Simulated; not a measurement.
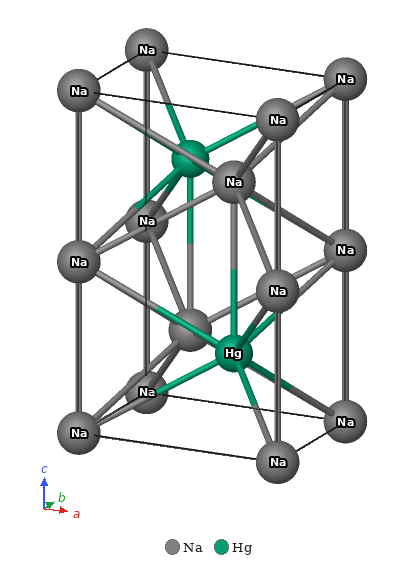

We look at a ball-and-stick model of the crystal slightly off an axis. The edges of the conventional unit cell are marked. Cell: a = 5.41 Å, b = 5.41 Å, c = 6.77 Å, α = 90.00°, β = 90.00°, γ = 120.00°.

Its origin is a structure type filled with these elements by a generator (whether the compound takes this form wasn't checked). Earlier steps of the study, as a rule a relaxation of our own, may have changed the cell and positions, so they can lie some per cent off the listed ones. It was run through an electronic-structure code as a DFT input.

Question: Give a description of the structure.

Answer: The formula is Na2Hg. Its lattice is primitive hexagonal, its space group P6_3/mmc (No. 194). Type of structure: Ni₂In type. Cell content: 4 Na, 2 Hg, that is 2 formula units. Each Hg atom is coordinated by eleven Na at about 3.1 to 3.6 Å. Na takes two kinds of site: 2c with six Na and five Hg (about 3.6 Å to Na, 3.1 to 3.4 Å to Hg); 2a with eight Na and six Hg (about 3.4 to 3.6 Å to Na, 3.6 Å to Hg). The bonds build a three-dimensional framework.

Setup: DFT PBE, scalar-relativistic, plane waves, PAW; an energy cutoff of 420 eV, a 12×12×6 mesh of k-points, Gaussian smearing of 0.1 eV, no spin polarisation.

Question: Does it come out as a metal, or with a gap?

Answer: A metal: bands cross the Fermi level.

Question: Predict the Bader charges.

Answer: Na +0.66 to +0.70 e; Hg -1.36 e.

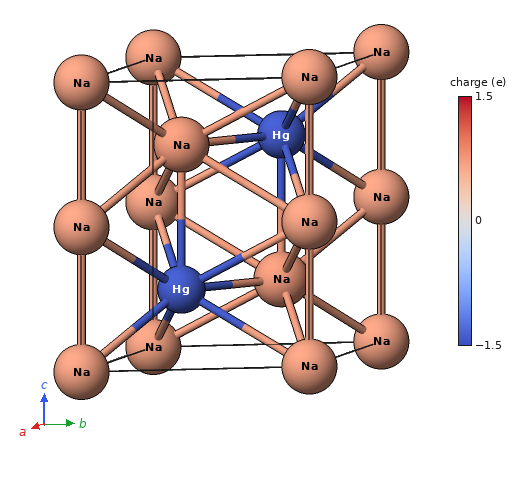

The atoms coloured by those charges. The run's cell of 6 atoms is drawn.

Question: Has the structure come to rest?

Answer: Yes. All forces vanish to within 0.01 eV/Å. The pressure is 0.0 GPa, close to zero.

Run time: the PBE single point behind this (6 atoms in its input) took 63 s on one thread of AMD EPYC 9R45 (Zen 5), with a peak memory of 1 GiB. Launch command: `dft run input.yaml --threads 1 --pin off --max-ram 2560MiB --backend cpu --events-out ev --progress --plain --runs-dir out`. The host was shared, so the time is rough. The program was a development build.
